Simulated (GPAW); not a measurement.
# YS: crystal density minus free atoms

YS, cubic, space group Fm3̄m (No. 225), with a = 5.525 Å. The map shows the electron density less that of free, spherical, neutral atoms set at the same places, in a plane through a Y atom and its nearest S neighbour. It comes from a PBE density from GPAW (a 450 eV cutoff and 6 × 6 × 6 k-points). The cell and the atoms were relaxed with PBE first. Green marks more electrons than in the free atoms, pink fewer; grey discs hide the 0.65 Å about each nucleus in or near the plane.

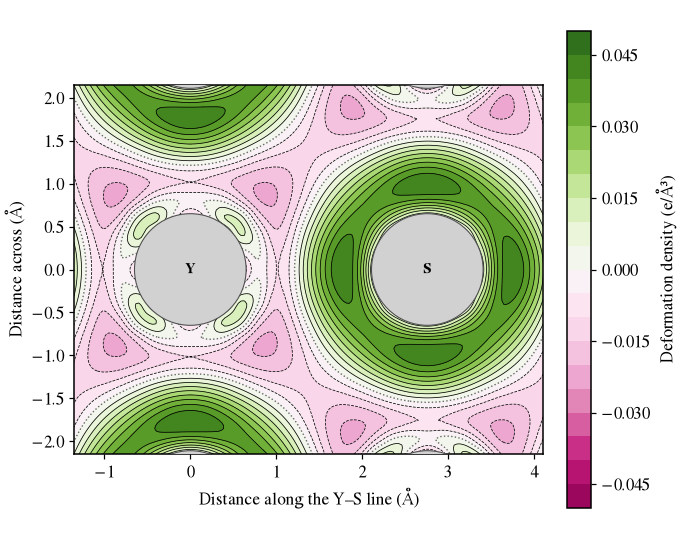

Y and S are 2.76 Å apart. Along the line between them the deformation density peaks 0.94 Å from S, at 0.048 e/Å³; halfway it is 0.018 e/Å³. Summed over the region nearest to each atom, the charges are S −0.26 e and Y +0.26 e (positive: electrons lost). In the whole cell, more than half an ångström from the nuclei, the deformation density runs from −0.048 to 0.049 e/Å³.

Unless a measurement is named, the values are calculated.

Cost of the run (GPAW, SCF and density, PBE, YS, 2 atoms, k-mesh 6×6×6, cutoff 450 eV): 4.4 s of wall time on 4 MPI ranks of Arm Neoverse V2, shared host.
